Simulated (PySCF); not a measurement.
# C₄H₆OSi: core binding energies at several levels of theory, part 3 of 4

PySCF 2.14.0. Atoms count from 0. Earlier steps stand in the parts before.

### Step 7. Core-electron binding energies: HF, X2C

Job settings and geometry (Å):

```
{"job": {"kind": "xps", "xc": "HF"}, "charge": 0, "multiplicity": 1}
Si     2.092035     0.241387    -0.083704
C      0.233975     0.159637     0.061384
C     -0.611776     0.214413     1.140479
C     -1.941314     0.121247     0.630451
C     -1.808100     0.016142    -0.722783
O     -0.512166     0.037639    -1.073335
H      2.519137     1.437323    -0.870602
H      2.635768    -0.979246    -0.751380
H      2.631181     0.337410     1.304417
H     -0.311900     0.311855     2.182195
H     -2.872194     0.131225     1.193017
H     -2.525705    -0.076942    -1.534869
```

Method: delta-SCF UKS HF, pcX-2 on the ionised atom, pcseg-1 elsewhere, spin-free X2C.

The log of the run:

```text
ground state, core basis on atom 0 (Si), 160 functions
  cycle   1  E = -519.29865264  |g| = 4.91e-01
  cycle   2  E = -519.37376576  |g| = 1.99e-01
  cycle   3  E = -519.38304113  |g| = 7.79e-02
  cycle   4  E = -519.38469233  |g| = 1.75e-02
  cycle   5  E = -519.38478115  |g| = 5.69e-03
  cycle   6  E = -519.38479280  |g| = 1.51e-03
  cycle   7  E = -519.38479445  |g| = 7.33e-04
  cycle   8  E = -519.38479485  |g| = 2.61e-04
  E(ground) = -519.38479485 Eh
hole in Si 1s of atom 0
  cycle   1  E = -450.43810602  |g| = 4.32e+00
  cycle   2  E = -451.38667160  |g| = 1.00e+00
  cycle   3  E = -451.48443007  |g| = 9.40e-02
  cycle   4  E = -451.48716344  |g| = 3.61e-02
  cycle   5  E = -451.48780036  |g| = 7.64e-03
  cycle   6  E = -451.48787069  |g| = 4.43e-03
  cycle   7  E = -451.48789670  |g| = 2.24e-03
  cycle   8  E = -451.48790883  |g| = 1.11e-03
  cycle   9  E = -451.48791207  |g| = 6.76e-04
  cycle  10  E = -451.48791365  |g| = 5.01e-04
  cycle  11  E = -451.48791491  |g| = 4.40e-04
  E(ion) = -451.48791491 Eh   <S^2> = 0.7549   hole on atom = 1.000   binding energy = 1847.568 eV
hole in Si 2p of atom 0
  cycle   1  E = -515.14971668  |g| = 1.20e+00
  cycle   2  E = -515.43760874  |g| = 3.97e-01
  cycle   3  E = -515.46779951  |g| = 4.71e-02
  cycle   4  E = -515.46889508  |g| = 2.60e-02
  cycle   5  E = -515.46930185  |g| = 7.85e-03
  cycle   6  E = -515.46941130  |g| = 4.98e-03
  cycle   7  E = -515.46945930  |g| = 2.28e-03
  cycle   8  E = -515.46947183  |g| = 1.04e-03
  cycle   9  E = -515.46947439  |g| = 6.39e-04
  cycle  10  E = -515.46947583  |g| = 5.03e-04
  cycle  11  E = -515.46947700  |g| = 4.67e-04
  E(ion) = -515.46947700 Eh   <S^2> = 0.7613   hole on atom = 1.002   binding energy = 106.541 eV
  2p3/2 = 106.337 eV   2p1/2 = 106.931 eV
ground state, core basis on atom 1 (C), 149 functions
  cycle   1  E = -519.32465717  |g| = 3.50e-02
  cycle   2  E = -519.32485298  |g| = 9.19e-03
  cycle   3  E = -519.32487215  |g| = 4.60e-03
  cycle   4  E = -519.32487792  |g| = 7.39e-04
  cycle   5  E = -519.32487825  |g| = 2.86e-04
  E(ground) = -519.32487825 Eh
hole in C 1s of atom 1
  cycle   1  E = -508.04373825  |g| = 1.51e+00
  cycle   2  E = -508.27611069  |g| = 1.01e+00
  cycle   3  E = -508.61966155  |g| = 1.50e-01
  cycle   4  E = -508.63120505  |g| = 4.21e-02
  cycle   5  E = -508.63273230  |g| = 2.24e-02
  cycle   6  E = -508.63383679  |g| = 1.44e-02
  cycle   7  E = -508.63455720  |g| = 1.04e-02
  cycle   8  E = -508.63497308  |g| = 8.69e-03
  cycle   9  E = -508.63542480  |g| = 6.81e-03
  cycle  10  E = -508.63593321  |g| = 4.71e-03
  cycle  11  E = -508.63616943  |g| = 2.88e-03
  cycle  12  E = -508.63623997  |g| = 1.54e-03
  cycle  13  E = -508.63625736  |g| = 6.31e-04
  cycle  14  E = -508.63625902  |g| = 3.20e-04
  E(ion) = -508.63625902 Eh   <S^2> = 0.9612   hole on atom = 1.000   binding energy = 290.852 eV
ground state, core basis on atom 2 (C), 149 functions
  cycle   1  E = -519.32043004  |g| = 3.04e-02
  cycle   2  E = -519.32054790  |g| = 1.04e-02
  cycle   3  E = -519.32056975  |g| = 5.03e-03
  cycle   4  E = -519.32057593  |g| = 6.72e-04
  cycle   5  E = -519.32057609  |g| = 3.22e-04
  E(ground) = -519.32057609 Eh
hole in C 1s of atom 2
  cycle   1  E = -508.07488061  |g| = 1.50e+00
  cycle   2  E = -508.36171769  |g| = 9.08e-01
  cycle   3  E = -508.63816801  |g| = 1.53e-01
  cycle   4  E = -508.64843532  |g| = 5.61e-02
  cycle   5  E = -508.65024582  |g| = 2.25e-02
  cycle   6  E = -508.65129038  |g| = 1.46e-02
  cycle   7  E = -508.65204044  |g| = 1.05e-02
  cycle   8  E = -508.65256264  |g| = 8.48e-03
  cycle   9  E = -508.65307164  |g| = 6.48e-03
  cycle  10  E = -508.65356099  |g| = 4.50e-03
  cycle  11  E = -508.65374990  |g| = 3.09e-03
  cycle  12  E = -508.65380581  |g| = 2.56e-03
  cycle  13  E = -508.65386299  |g| = 2.09e-03
  cycle  14  E = -508.65391147  |g| = 1.47e-03
  cycle  15  E = -508.65393456  |g| = 9.69e-04
  cycle  16  E = -508.65394205  |g| = 6.52e-04
  cycle  17  E = -508.65394543  |g| = 3.59e-04
  E(ion) = -508.65394543 Eh   <S^2> = 0.9647   hole on atom = 1.000   binding energy = 290.254 eV
ground state, core basis on atom 3 (C), 149 functions
  cycle   1  E = -519.32076618  |g| = 2.86e-02
  cycle   2  E = -519.32087078  |g| = 5.99e-03
  cycle   3  E = -519.32088062  |g| = 3.05e-03
  cycle   4  E = -519.32088313  |g| = 5.86e-04
  cycle   5  E = -519.32088333  |g| = 2.65e-04
  E(ground) = -519.32088333 Eh
hole in C 1s of atom 3
  cycle   1  E = -508.08112937  |g| = 1.50e+00
  cycle   2  E = -508.38069839  |g| = 8.81e-01
  cycle   3  E = -508.63838007  |g| = 1.52e-01
  cycle   4  E = -508.64802357  |g| = 5.63e-02
  cycle   5  E = -508.64974606  |g| = 2.12e-02
  cycle   6  E = -508.65060200  |g| = 1.40e-02
  cycle   7  E = -508.65126159  |g| = 9.81e-03
  cycle   8  E = -508.65173398  |g| = 7.59e-03
  cycle   9  E = -508.65215180  |g| = 5.64e-03
  cycle  10  E = -508.65246504  |g| = 4.03e-03
  cycle  11  E = -508.65262239  |g| = 3.11e-03
  cycle  12  E = -508.65270284  |g| = 2.58e-03
  cycle  13  E = -508.65278239  |g| = 2.07e-03
  cycle  14  E = -508.65284145  |g| = 1.38e-03
  cycle  15  E = -508.65286654  |g| = 8.64e-04
  cycle  16  E = -508.65287271  |g| = 5.93e-04
  cycle  17  E = -508.65287492  |g| = 2.60e-04
  E(ion) = -508.65287492 Eh   <S^2> = 0.9408   hole on atom = 1.000   binding energy = 290.291 eV
ground state, core basis on atom 4 (C), 149 functions
  cycle   1  E = -519.32260522  |g| = 3.09e-02
  cycle   2  E = -519.32271706  |g| = 8.14e-03
  cycle   3  E = -519.32273026  |g| = 4.15e-03
  cycle   4  E = -519.32273436  |g| = 5.59e-04
  cycle   5  E = -519.32273446  |g| = 3.00e-04
  E(ground) = -519.32273446 Eh
hole in C 1s of atom 4
  cycle   1  E = -508.02058204  |g| = 1.50e+00
  cycle   2  E = -508.27737568  |g| = 9.77e-01
  cycle   3  E = -508.59234094  |g| = 1.45e-01
  cycle   4  E = -508.60385153  |g| = 4.68e-02
  cycle   5  E = -508.60572274  |g| = 2.49e-02
  cycle   6  E = -508.60712682  |g| = 1.58e-02
  cycle   7  E = -508.60797696  |g| = 1.12e-02
  cycle   8  E = -508.60845478  |g| = 9.63e-03
  cycle   9  E = -508.60906237  |g| = 7.81e-03
  cycle  10  E = -508.60972735  |g| = 5.60e-03
  cycle  11  E = -508.61009271  |g| = 3.37e-03
  cycle  12  E = -508.61017725  |g| = 1.92e-03
  cycle  13  E = -508.61020756  |g| = 8.36e-04
  cycle  14  E = -508.61021032  |g| = 4.33e-04
  E(ion) = -508.61021032 Eh   <S^2> = 1.0065   hole on atom = 1.000   binding energy = 291.503 eV
ground state, core basis on atom 5 (O), 149 functions
  cycle   1  E = -519.35039238  |g| = 3.84e-02
  cycle   2  E = -519.35052356  |g| = 1.11e-02
  cycle   3  E = -519.35054230  |g| = 6.63e-03
  cycle   4  E = -519.35055069  |g| = 6.44e-04
  cycle   5  E = -519.35055087  |g| = 3.28e-04
  E(ground) = -519.35055087 Eh
hole in O 1s of atom 5
  cycle   1  E = -498.70693970  |g| = 2.21e+00
  cycle   2  E = -499.17715154  |g| = 1.24e+00
  cycle   3  E = -499.52929253  |g| = 1.40e-01
  cycle   4  E = -499.53613377  |g| = 4.81e-02
  cycle   5  E = -499.53732466  |g| = 1.61e-02
  cycle   6  E = -499.53761322  |g| = 6.69e-03
  cycle   7  E = -499.53767231  |g| = 2.63e-03
  cycle   8  E = -499.53768443  |g| = 1.33e-03
  cycle   9  E = -499.53769029  |g| = 1.01e-03
  cycle  10  E = -499.53769497  |g| = 8.63e-04
  cycle  11  E = -499.53770067  |g| = 6.66e-04
  cycle  12  E = -499.53770708  |g| = 2.98e-04
  E(ion) = -499.53770708 Eh   <S^2> = 0.7726   hole on atom = 1.000   binding energy = 539.135 eV
```

It took 37 s on 1 thread of Arm Neoverse V2, shared host; peak memory 0.57 GiB.

The holes in one table. −ε is the ground-state orbital energy:

| hole | stands for | environment | ΔSCF (eV; 2p as the shell's mean) | −ε (eV) | ⟨S²⟩ |
| --- | --- | --- | --- | --- | --- |
| Si1s on Si0 | Si0 | silicon bonded to C, 3 H | 1847.57 | 1876.1 | 0.755 |
| Si2p on Si0 | Si0 | silicon bonded to C, 3 H | 106.54 | 115.2 | 0.761 |
| C1s on C1 | C1 | substituted aromatic carbon next to the ring oxygen | 290.85 (doubtful) | 307.0 | 0.961 |
| C1s on C2 | C2 | aromatic CH | 290.25 (doubtful) | 306.0 | 0.965 |
| C1s on C3 | C3 | aromatic CH | 290.29 (doubtful) | 305.8 | 0.941 |
| C1s on C4 | C4 | aromatic CH next to the ring oxygen | 291.50 (doubtful) | 307.5 | 1.007 |
| O1s on O5 | O5 | aromatic ring oxygen | 539.13 | 561.7 | 0.773 |

Doubtful: the ion did not converge, its hole moved, or its ⟨S²⟩ is well above 0.75.

With the spin-orbit splitting: Si0 2p3/2 106.34, 2p1/2 106.93 eV. The table gives each 2p level as the mean over the whole 2p shell (two parts 2p3/2, one part 2p1/2), which differs a little from the single hole in the log.

### Step 8. Core holes by ΔSCF: SCAN, X2C

Settings changed since step 7:

```diff
@@ -1,2 +1,2 @@
-{"job": {"kind": "xps", "xc": "HF"}, "charge": 0, "multiplicity": 1}
+{"job": {"kind": "xps", "basis": "pcX-1"}, "charge": 0, "multiplicity": 1}
 Si     2.092035     0.241387    -0.083704
```

Method: delta-SCF UKS SCAN, pcX-1 on the ionised atom, pcseg-1 elsewhere, spin-free X2C.

The log of the run:

```text
ground state, core basis on atom 0 (Si), 140 functions
  cycle   1  E = -521.26308571  |g| = 4.24e-01
  cycle   2  E = -521.22595813  |g| = 5.84e-01
  cycle   3  E = -521.30617270  |g| = 8.73e-02
  cycle   4  E = -521.30738533  |g| = 4.46e-02
  cycle   5  E = -521.30781532  |g| = 1.54e-02
  cycle   6  E = -521.30786424  |g| = 7.47e-03
  cycle   7  E = -521.30787990  |g| = 1.30e-03
  cycle   8  E = -521.30787939  |g| = 8.37e-04
  cycle   9  E = -521.30787893  |g| = 1.03e-04
  E(ground) = -521.30699481 Eh
hole in Si 1s of atom 0
  cycle   1  E = -452.37881701  |g| = 4.35e+00
  cycle   2  E = -452.41735284  |g| = 2.11e+00
  cycle   3  E = -452.91134810  |g| = 9.08e-01
  cycle   4  E = -453.29136947  |g| = 5.07e-01
  cycle   5  E = -453.41198172  |g| = 2.05e-01
  cycle   6  E = -453.43257886  |g| = 5.71e-02
  cycle   7  E = -453.43378868  |g| = 2.86e-02
  cycle   8  E = -453.43406594  |g| = 1.50e-02
  cycle   9  E = -453.43417556  |g| = 2.01e-03
  cycle  10  E = -453.43417831  |g| = 1.11e-03
  cycle  11  E = -453.43417926  |g| = 2.58e-04
  E(ion) = -453.44206328 Eh   <S^2> = 0.7523   hole on atom = 1.000   binding energy = 1846.699 eV
hole in Si 2p of atom 0
  cycle   1  E = -517.03442629  |g| = 1.22e+00
  cycle   2  E = -516.85094544  |g| = 1.09e+00
  cycle   3  E = -517.24342938  |g| = 4.22e-01
  cycle   4  E = -517.33938360  |g| = 1.77e-01
  cycle   5  E = -517.35240598  |g| = 7.95e-02
  cycle   6  E = -517.35533733  |g| = 2.47e-02
  cycle   7  E = -517.35555875  |g| = 1.31e-02
  cycle   8  E = -517.35563999  |g| = 2.37e-03
  cycle   9  E = -517.35564463  |g| = 7.08e-04
  cycle  10  E = -517.35564354  |g| = 3.82e-04
  E(ion) = -517.36700341 Eh   <S^2> = 0.7520   hole on atom = 1.002   binding energy = 107.213 eV
  2p3/2 = 106.994 eV   2p1/2 = 107.614 eV
ground state, core basis on atom 1 (C), 128 functions
  cycle   1  E = -521.20955613  |g| = 4.63e-02
  cycle   2  E = -521.20933635  |g| = 5.45e-02
  cycle   3  E = -521.21001271  |g| = 1.78e-02
  cycle   4  E = -521.21009774  |g| = 5.57e-03
  cycle   5  E = -521.21010704  |g| = 2.29e-03
  cycle   6  E = -521.21010541  |g| = 8.51e-04
  cycle   7  E = -521.21010701  |g| = 1.32e-04
  E(ground) = -521.25153905 Eh
hole in C 1s of atom 1
  cycle   1  E = -509.92289195  |g| = 1.52e+00
  cycle   2  E = -508.42937404  |g| = 2.29e+00
  cycle   3  E = -510.34861544  |g| = 5.61e-01
  cycle   4  E = -510.41041157  |g| = 4.15e-01
  cycle   5  E = -510.50446143  |g| = 1.13e-01
  cycle   6  E = -510.50969145  |g| = 4.48e-02
  cycle   7  E = -510.51058459  |g| = 2.41e-02
  cycle   8  E = -510.51084002  |g| = 7.85e-03
  cycle   9  E = -510.51090294  |g| = 3.61e-03
  cycle  10  E = -510.51095240  |g| = 2.56e-03
  cycle  11  E = -510.51097500  |g| = 2.06e-03
  cycle  12  E = -510.51098783  |g| = 8.79e-04
  cycle  13  E = -510.51098991  |g| = 3.24e-04
  E(ion) = -510.55092893 Eh   <S^2> = 0.7942   hole on atom = 1.000   binding energy = 291.178 eV
ground state, core basis on atom 2 (C), 128 functions
  cycle   1  E = -521.21132770  |g| = 5.14e-02
  cycle   2  E = -521.20923571  |g| = 1.01e-01
  cycle   3  E = -521.21188304  |g| = 1.47e-02
  cycle   4  E = -521.21192638  |g| = 7.08e-03
  cycle   5  E = -521.21193576  |g| = 2.01e-03
  cycle   6  E = -521.21193498  |g| = 7.48e-04
  cycle   7  E = -521.21193618  |g| = 1.45e-04
  E(ground) = -521.25341361 Eh
hole in C 1s of atom 2
  cycle   1  E = -509.96072662  |g| = 1.51e+00
  cycle   2  E = -508.99555382  |g| = 1.97e+00
  cycle   3  E = -510.37549688  |g| = 5.83e-01
  cycle   4  E = -510.42799983  |g| = 4.92e-01
  cycle   5  E = -510.53503475  |g| = 9.34e-02
  cycle   6  E = -510.53790655  |g| = 4.18e-02
  cycle   7  E = -510.53876669  |g| = 1.07e-02
  cycle   8  E = -510.53884914  |g| = 5.44e-03
  cycle   9  E = -510.53888096  |g| = 3.79e-03
  cycle  10  E = -510.53890255  |g| = 3.16e-03
  cycle  11  E = -510.53891642  |g| = 1.14e-03
  cycle  12  E = -510.53892088  |g| = 5.12e-04
  cycle  13  E = -510.53892113  |g| = 2.18e-04
  E(ion) = -510.57944859 Eh   <S^2> = 0.7864   hole on atom = 1.000   binding energy = 290.453 eV
ground state, core basis on atom 3 (C), 128 functions
  cycle   1  E = -521.21141797  |g| = 4.40e-02
  cycle   2  E = -521.21073583  |g| = 6.68e-02
  cycle   3  E = -521.21184145  |g| = 5.48e-03
  cycle   4  E = -521.21183527  |g| = 6.65e-03
  cycle   5  E = -521.21184759  |g| = 7.03e-04
  cycle   6  E = -521.21184726  |g| = 4.16e-04
  E(ground) = -521.25340408 Eh
hole in C 1s of atom 3
  cycle   1  E = -509.96299183  |g| = 1.51e+00
  cycle   2  E = -509.05108252  |g| = 1.96e+00
  cycle   3  E = -510.33273271  |g| = 6.59e-01
  cycle   4  E = -510.43338818  |g| = 4.73e-01
  cycle   5  E = -510.53268849  |g| = 8.69e-02
  cycle   6  E = -510.53527514  |g| = 3.39e-02
  cycle   7  E = -510.53586731  |g| = 1.20e-02
  cycle   8  E = -510.53596123  |g| = 6.88e-03
  cycle   9  E = -510.53602067  |g| = 3.78e-03
  cycle  10  E = -510.53605948  |g| = 3.53e-03
  cycle  11  E = -510.53607815  |g| = 1.38e-03
  cycle  12  E = -510.53608299  |g| = 5.25e-04
  cycle  13  E = -510.53608193  |g| = 1.71e-04
  E(ion) = -510.57674293 Eh   <S^2> = 0.7904   hole on atom = 1.000   binding energy = 290.527 eV
ground state, core basis on atom 4 (C), 128 functions
  cycle   1  E = -521.20993602  |g| = 4.89e-02
  cycle   2  E = -521.20822383  |g| = 9.29e-02
  cycle   3  E = -521.21042997  |g| = 1.38e-02
  cycle   4  E = -521.21046833  |g| = 7.27e-03
  cycle   5  E = -521.21047647  |g| = 1.80e-03
  cycle   6  E = -521.21047759  |g| = 6.37e-04
  cycle   7  E = -521.21047916  |g| = 1.60e-04
  E(ground) = -521.25201248 Eh
hole in C 1s of atom 4
  cycle   1  E = -509.91225018  |g| = 1.51e+00
  cycle   2  E = -508.28459229  |g| = 2.32e+00
  cycle   3  E = -510.32359612  |g| = 5.75e-01
  cycle   4  E = -510.36012198  |g| = 5.07e-01
  cycle   5  E = -510.49022565  |g| = 9.12e-02
  cycle   6  E = -510.49340955  |g| = 2.87e-02
  cycle   7  E = -510.49365866  |g| = 1.92e-02
  cycle   8  E = -510.49384963  |g| = 7.40e-03
  cycle   9  E = -510.49389267  |g| = 4.05e-03
  cycle  10  E = -510.49392949  |g| = 2.46e-03
  cycle  11  E = -510.49395130  |g| = 1.59e-03
  cycle  12  E = -510.49396275  |g| = 1.04e-03
  cycle  13  E = -510.49396334  |g| = 3.49e-04
  E(ion) = -510.53419713 Eh   <S^2> = 0.7902   hole on atom = 1.000   binding energy = 291.647 eV
ground state, core basis on atom 5 (O), 128 functions
  cycle   1  E = -521.21242995  |g| = 3.79e-02
  cycle   2  E = -521.21154631  |g| = 6.45e-02
  cycle   3  E = -521.21265479  |g| = 1.31e-02
  cycle   4  E = -521.21268372  |g| = 8.45e-03
  cycle   5  E = -521.21269599  |g| = 2.03e-03
  cycle   6  E = -521.21269789  |g| = 4.28e-04
  E(ground) = -521.25196133 Eh
hole in O 1s of atom 5
  cycle   1  E = -500.54476934  |g| = 2.23e+00
  cycle   2  E = -499.53786874  |g| = 2.45e+00
  cycle   3  E = -501.01041570  |g| = 8.31e-01
  cycle   4  E = -501.14081665  |g| = 6.27e-01
  cycle   5  E = -501.36522382  |g| = 7.91e-02
  cycle   6  E = -501.36754914  |g| = 2.54e-02
  cycle   7  E = -501.36763368  |g| = 2.16e-02
  cycle   8  E = -501.36788816  |g| = 4.26e-03
  cycle   9  E = -501.36790035  |g| = 1.86e-03
  cycle  10  E = -501.36790487  |g| = 9.36e-04
  cycle  11  E = -501.36790512  |g| = 6.63e-04
  cycle  12  E = -501.36790866  |g| = 4.41e-04
  E(ion) = -501.40816844 Eh   <S^2> = 0.7634   hole on atom = 1.000   binding energy = 539.977 eV
```

Wall time 38 s (1 thread of Arm Neoverse V2, shared host); peak memory 0.57 GiB.

The holes in one table. −ε is the ground-state orbital energy:

| hole | stands for | environment | ΔSCF (eV; 2p as the shell's mean) | −ε (eV) | ⟨S²⟩ |
| --- | --- | --- | --- | --- | --- |
| Si1s on Si0 | Si0 | silicon bonded to C, 3 H | 1846.70 | 1793.5 | 0.752 |
| Si2p on Si0 | Si0 | silicon bonded to C, 3 H | 107.20 | 96.4 | 0.752 |
| C1s on C1 | C1 | substituted aromatic carbon next to the ring oxygen | 291.18 | 274.8 | 0.794 |
| C1s on C2 | C2 | aromatic CH | 290.45 | 273.8 | 0.786 |
| C1s on C3 | C3 | aromatic CH | 290.53 | 273.7 | 0.790 |
| C1s on C4 | C4 | aromatic CH next to the ring oxygen | 291.65 | 275.1 | 0.790 |
| O1s on O5 | O5 | aromatic ring oxygen | 539.98 | 518.4 | 0.763 |

With the spin-orbit splitting: Si0 2p3/2 106.99, 2p1/2 107.61 eV. The table gives each 2p level as the mean over the whole 2p shell (two parts 2p3/2, one part 2p1/2), which differs a little from the single hole in the log.

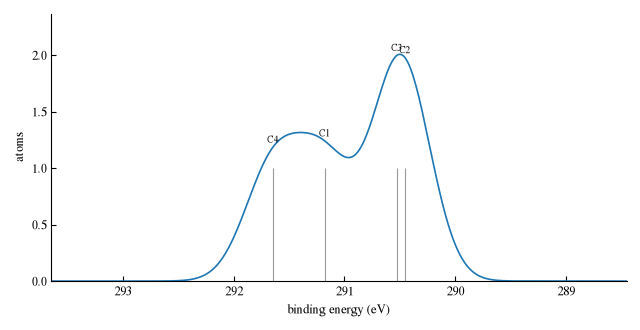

The C1s photoelectron lines, weighted by the number of atoms. Lines are broadened to a width of 0.60 eV (Gaussian).

(Part 3 of 4 ends here.)
